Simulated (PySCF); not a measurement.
**triplet H3NO: levels of theory compared**

We compute a comparison of 6 runs (UHF/STO-3G, U-r2SCAN/def2-TZVPP, UCAM-B3LYP/def2-TZVPP, UPBE0/def2-TZVPP, USVWN5/def2-TZVPP, UTPSS/def2-TZVPP) of triplet H3NO. The job is set up through a Python script.

The results are computed with PySCF 2.14.0.

2 further runs of the same task are left out: 2 set aside as unsound or not needed.

## 1. The system as given

The species is H3NO (5 atoms), meant as a triplet with charge 0. As SMILES of the parent species, `NO`. Geometry: relaxed at GFN2-xTB. This is one conformer, not always the lowest. That shape belongs to the parent species and isn't relaxed for this state.

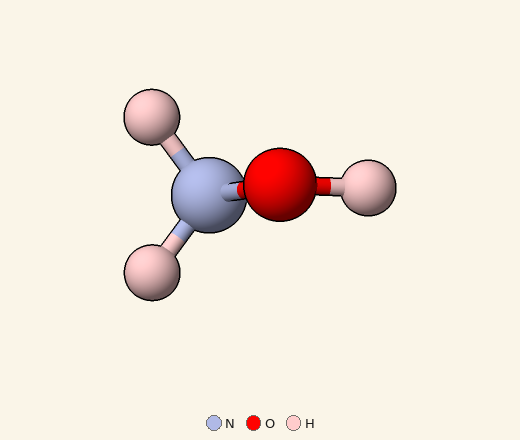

Viewed from a chosen angle; nitrogen light blue, oxygen red, hydrogen pink.

## 2. The energy at UHF/STO-3G (run 1)

Contents of input.py:

```python
from pyscf import gto, scf

system = gto.Mole()
system.atom = '''
N     -0.338091    -0.692471    -0.591333
O      0.702468     1.274148     0.948189
H     -0.305701    -2.279274     0.501269
H     -2.185827    -0.216015    -0.859107
H      2.127151     1.913593     0.001002
'''
system.basis = 'sto-3g'
system.charge = 0
system.spin = 2
system.max_memory = 1860
system.verbose = 3
system.unit = 'bohr'
system.build()

calc0 = scf.UHF(system)
calc0.conv_tol = 1e-10
calc0.kernel()
if not calc0.converged:
    calc0 = calc0.newton().run(calc0.mo_coeff, calc0.mo_occ)

etot = calc0.e_tot
print('E(%s) = %.9f' % ('HF', etot))
```

The run is started by

```bash
$ OMP_NUM_THREADS=1 python input.py
```

The log of the run:

```text
WARN: HOMO 0.271991070134604 >= LUMO -0.231426237023893

converged SCF energy = -128.95396636948  <S^2> = 2.0121039  2S+1 = 3.0080585
E(HF) = -128.953966369
```

Wall time 0.58 s (1 thread of Arm Neoverse V2, shared host); peak memory 0.099 GiB.

## 3. The energy at U-r2SCAN/def2-TZVPP (run 2)

Contents of calc.py:

```python
from pyscf import gto, dft

molecule = gto.M(
    atom=[
    ('N', (-0.178910, -0.366440, -0.312920)),
    ('O', (0.371730, 0.674250, 0.501760)),
    ('H', (-0.161770, -1.206140, 0.265260)),
    ('H', (-1.156690, -0.114310, -0.454620)),
    ('H', (1.125640, 1.012630, 0.000530)),
],
    max_memory=1860,
    spin=2,
    verbose=3,
    basis='def2-tzvpp',
    charge=0,
)

ks = dft.UKS(molecule)
ks.xc = 'r2scan'
ks.conv_tol = 1e-10
ks.grids.level = 5
ks.kernel()
if not ks.converged:
    ks = ks.newton().run(ks.mo_coeff, ks.mo_occ)

e_tot = ks.e_tot
print('E(%s) = %.9f' % ('R2SCAN', e_tot))
```

The run is started by

```bash
$ OMP_NUM_THREADS=1 python calc.py
```

The log of the run:

```text
WARN: HOMO -0.0162156080448293 >= LUMO -0.301066874747754

WARN: HOMO -0.00896640385297331 >= LUMO -0.0569464133739785

WARN: HOMO -0.0224602370407705 >= LUMO -0.2011358855193

WARN: HOMO -0.0507114508377222 >= LUMO -0.255423326675009

WARN: HOMO -0.0250837935851476 >= LUMO -0.213051915453324

WARN: HOMO -0.0334747414146089 >= LUMO -0.21413977069664

WARN: HOMO -0.0342757246089869 >= LUMO -0.211628144390595

WARN: HOMO -0.0356761568842644 >= LUMO -0.212831307407534

WARN: HOMO -0.0366305243177523 >= LUMO -0.213853884335606

WARN: HOMO -0.0375729895830908 >= LUMO -0.214525841749513

WARN: HOMO -0.0388250175576032 >= LUMO -0.215704901968913

WARN: HOMO -0.0388694400554704 >= LUMO -0.215827482655143

WARN: HOMO -0.0388388476200119 >= LUMO -0.215766516108793

WARN: HOMO -0.0388393590932012 >= LUMO -0.215743816812278

WARN: HOMO -0.0388414688646756 >= LUMO -0.215746307379362

WARN: HOMO -0.0388302749056698 >= LUMO -0.215737647629716

WARN: HOMO -0.0388300334983607 >= LUMO -0.215735988162884

WARN: HOMO -0.0388296457865592 >= LUMO -0.215735003956119

converged SCF energy = -131.482231092838  <S^2> = 2.0074422  2S+1 = 3.0049573
E(R2SCAN) = -131.482231093
```

It took 78 s on 1 thread of Arm Neoverse V2, shared host; peak memory 0.58 GiB.

Runs 3 to 5 aren't shown in full; the table further down has their settings and results.

## 4. A single-point energy at UTPSS/def2-TZVPP (run 6)

Contents of job.py:

```python
from pyscf import gto, dft

mol = gto.M(
    atom='''
N       -0.178910      -0.366440      -0.312920
O        0.371730       0.674250       0.501760
H       -0.161770      -1.206140       0.265260
H       -1.156690      -0.114310      -0.454620
H        1.125640       1.012630       0.000530
''',
    verbose=3,
    max_memory=1860,
    basis='def2-tzvpp',
    spin=2,
)

mf = dft.UKS(mol, xc='tpss')
mf.conv_tol = 1e-10
mf.grids.level = 5
mf.kernel()
if not mf.converged:
    mf = mf.newton().run(mf.mo_coeff, mf.mo_occ)

e_final = mf.e_tot
print('E = %.10f Eh' % e_final)
```

The run is started by

```bash
$ OMP_NUM_THREADS=1 python job.py
```

The log of the run:

```text
WARN: HOMO -0.0231856436733456 >= LUMO -0.295130931474077

WARN: HOMO -0.0280659229717005 >= LUMO -0.0492962157966358

WARN: HOMO -0.021105388712229 >= LUMO -0.213769609358999

WARN: HOMO -0.0479412786270468 >= LUMO -0.268172429968123

WARN: HOMO -0.0226026770738548 >= LUMO -0.22852850315985

WARN: HOMO -0.0301066881998206 >= LUMO -0.234538825294423

WARN: HOMO -0.0277125757719391 >= LUMO -0.227249778242442

WARN: HOMO -0.0281762988514798 >= LUMO -0.226771654900461

WARN: HOMO -0.0286058665637257 >= LUMO -0.227183162696575

WARN: HOMO -0.0287235400414894 >= LUMO -0.227324243511651

WARN: HOMO -0.0288707326665367 >= LUMO -0.227481496596232

WARN: HOMO -0.0290007277971524 >= LUMO -0.227602643444545

WARN: HOMO -0.0290467305489387 >= LUMO -0.227652482035563

WARN: HOMO -0.0290912471168557 >= LUMO -0.227700006875453

WARN: HOMO -0.0290920008916279 >= LUMO -0.227697271572368

WARN: HOMO -0.0290942724137032 >= LUMO -0.227701422618328

WARN: HOMO -0.0290933417269502 >= LUMO -0.227699484966174

WARN: HOMO -0.0290932579093686 >= LUMO -0.227699865947317

converged SCF energy = -131.566476207827  <S^2> = 2.0043183  2S+1 = 3.0028775
E = -131.5664762078 Eh
```

It took 79 s on 1 thread of Arm Neoverse V2, shared host; peak memory 0.58 GiB.

## 5. All runs side by side

```tsv
run	level	integration grid	energy (Eh)	dipole moment (D)	HOMO energy (eV)	⟨S²⟩	wall time
1	UHF/STO-3G	–	-128.953966	1.70	-0.88	2.012	0.58 s
2	U-r2SCAN/def2-TZVPP	5	-131.482231	0.92	-1.06	2.007	78 s
3	UCAM-B3LYP/def2-TZVPP	5	-131.493471	2.26	-2.75	2.006	52 s
4	UPBE0/def2-TZVPP	5	-131.400427	1.45	-1.62	2.006	36 s
5	USVWN5/def2-TZVPP	5	-130.552240	1.40	-0.90	2.002	23 s
6	UTPSS/def2-TZVPP	5	-131.566476	0.86	-0.79	2.004	79 s
```

## 6. Results

| quantity | value |
| --- | --- |
| run 6: total energy | -131.56648 Eh |
| run 6: dipole moment | 0.86 D |
| run 6: HOMO energy (highest over α and β) | -0.79 eV |
| run 6: ⟨S²⟩ | 2.004 |

**Reading.** The dipole moment (its size) runs from 0.86 D (UTPSS/def2-TZVPP) to 2.26 D (UCAM-B3LYP/def2-TZVPP). Totals of different functionals can't be ranked against each other. In run 1 the basis is minimal, so the values are rough. All runs together took 4.5 min, the longest 79 s.
